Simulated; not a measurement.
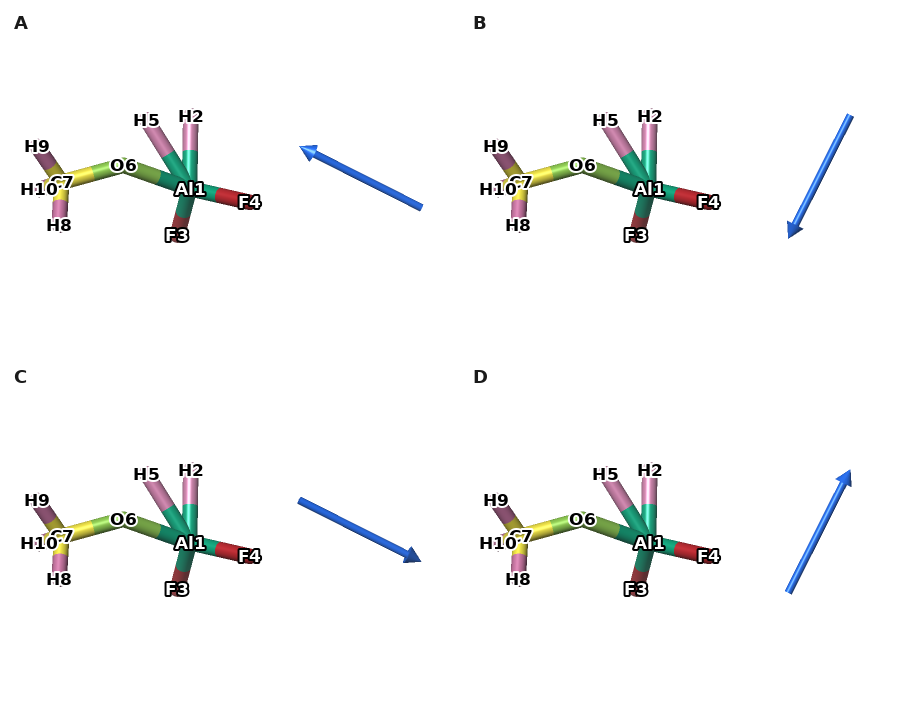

The same molecule four times, each with an arrow. Geometry: start. Method: RKS PBE0-D4/def2-SVP.

Which arrow points along the dipole moment, from the negative to the positive end?

Answer. A. The dipole moment is 4.26 D; it points from the side of F4 to the side of H9 (the outermost atoms at the two ends).

Run time: the PBE0-D4/def2-SVP run behind this (10 atoms in its input) took 75 s of wall time on 4 threads of Arm Neoverse N1. The host was shared, and the program was a development build.
